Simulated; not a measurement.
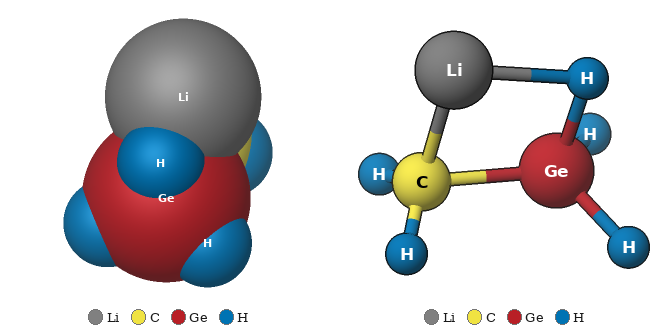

Two views of one molecule.

The geometry was computed by an optimisation with PBE-D4/def2-SVP. No frequency run is at hand to confirm it as a minimum.

Identify the structure.

It has 8 atoms: 1 carbon, 5 hydrogen, 1 germanium and 1 lithium (CH5GeLi). This geometry has Cs symmetry. Coordination, clear cases only: 1 Li bent; 1 Ge tetrahedral.

Time and hardware: a run of the calculation behind this (8 atoms in its input) took 25 s of wall time on 2 threads of Intel Xeon Platinum 8488C. The host was shared, so the time is rough. The program was a development build.
